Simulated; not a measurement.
# COF2 (carbonyl fluoride): methods side by side

COF2 has 4 atoms, charge 0, and is taken as a singlet. As SMILES, `O=C(F)F`. The coordinates come from a GFN2-xTB relaxation.

```xyz
4

O    -1.2438   -0.1573    0.1539
C    -0.1025   -0.0132    0.0129
F     0.8510   -0.8234    0.4225
F     0.4953    0.9939   -0.5893
```

Quantity: the vertical electron affinity (to the doublet anion), in eV. The values are calculated.

The electron affinity is E(neutral) − E(anion): positive where the electron is bound.

| level | kind | program | value (eV) | less FCI/STO-3G | CPU time (all runs) |
| --- | --- | --- | --- | --- | --- |
| revPBE/STO-3G | GGA | unnamed code | -8.46 | +0.85 | 2.1 s |
| CAM-B3LYP/STO-3G | range-separated hybrid | unnamed code | -7.70 | +1.61 | 2.7 s |
| B2PLYP/STO-3G | double hybrid | unnamed code | -8.25 | +1.06 | 2.6 s |
| MP2/STO-3G | perturbation theory | unnamed code | -9.16 | +0.15 | 0.24 s |
| BCCD(T)/STO-3G | coupled cluster or CI | unnamed code | -9.29 | +0.02 | 0.65 s |
| CCSD(T)/STO-3G | coupled cluster or CI | unnamed code | -9.29 | +0.02 | 0.54 s |
| CCSD/STO-3G | coupled cluster or CI | unnamed code | -9.14 | +0.17 | 0.51 s |
| CCSDT/STO-3G | coupled cluster or CI | unnamed code | -9.30 | +0.01 | 1.8 s |
| FCI/STO-3G | exact in the basis | unnamed code | -9.31 | 0.00 | 14 s |

FCI/STO-3G is exact within its basis and frozen core, so for wave-function methods in that basis the difference is their error; functionals converge differently with the basis, so for them it is only a difference. The values span -9.31 to -7.70 eV. All rows use very small basis sets, so even the best lies far from the true value. Negative values mean that the anion is unbound at that level; they are set by how diffuse the basis is and aren't properties of the molecule. Times are those of the runs behind each value, whatever else they computed, on shared processors: orders of magnitude only.

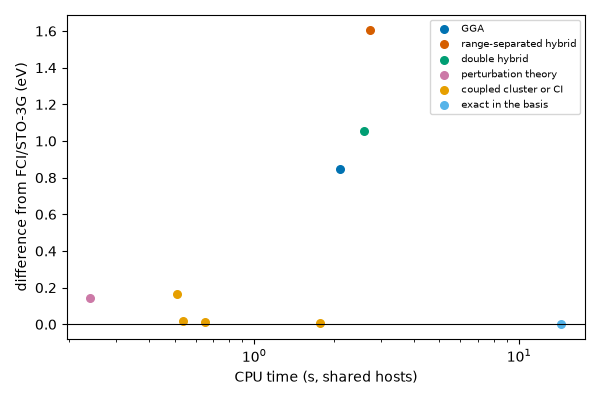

Difference from FCI/STO-3G against processor time, one point a level.

Hardware used for the timed runs behind this: one thread of Intel Xeon Platinum 8375C (Ice Lake). The hosts were shared with other jobs. The program was a development build.
